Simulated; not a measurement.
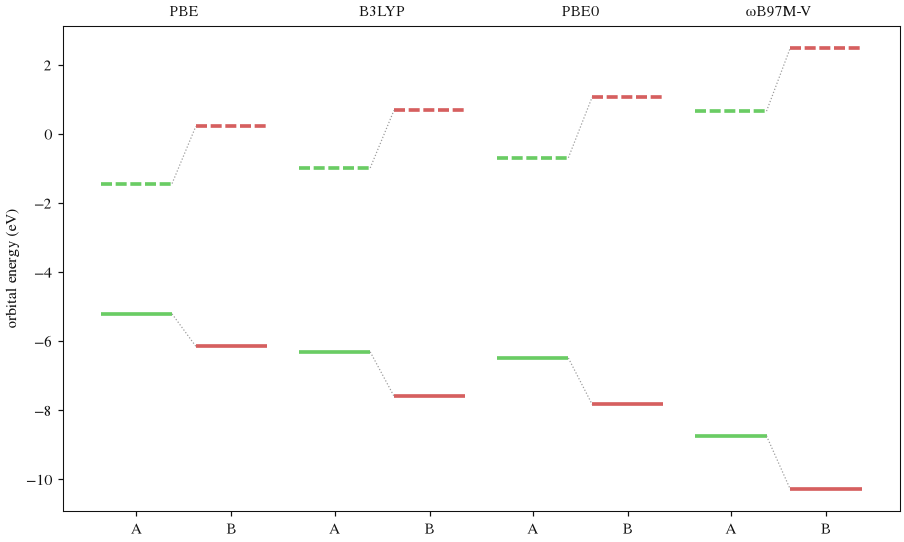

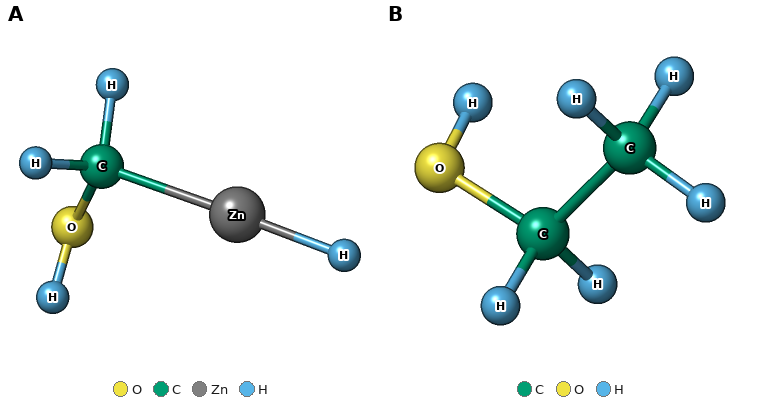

One change: A, CH₄OZn (SMILES O[CH2][ZnH]), becomes B, C₂H₆O (SMILES CCO). ZnH on C is replaced by CH₃. HOMO (solid) and LUMO (dashed) computed in def2-TZVPP at PBE0-D4/def2-TZVP geometries, both minima by their frequencies, gas phase. Empty levels above zero depend strongly on the basis.

> What does the change do to HOMO and LUMO?

PBE: the HOMO falls by 0.94 eV, the LUMO rises by 1.66 eV, and the separation goes from 3.77 to 6.37 eV. B3LYP: the HOMO falls by 1.28 eV, the LUMO rises by 1.67 eV, and the separation goes from 5.32 to 8.28 eV. PBE0: the HOMO falls by 1.34 eV, the LUMO rises by 1.76 eV, and the separation goes from 5.80 to 8.90 eV. ωB97M-V: the HOMO falls by 1.55 eV, the LUMO rises by 1.83 eV, and the separation goes from 9.40 to 12.78 eV.

> Do the functionals agree on the effect?

They agree on the direction for both levels; the HOMO shift lies between −1.55 and −0.94 eV and the LUMO shift between 1.66 and 1.83 eV, while the separations themselves differ by up to 6.4 eV between functionals.
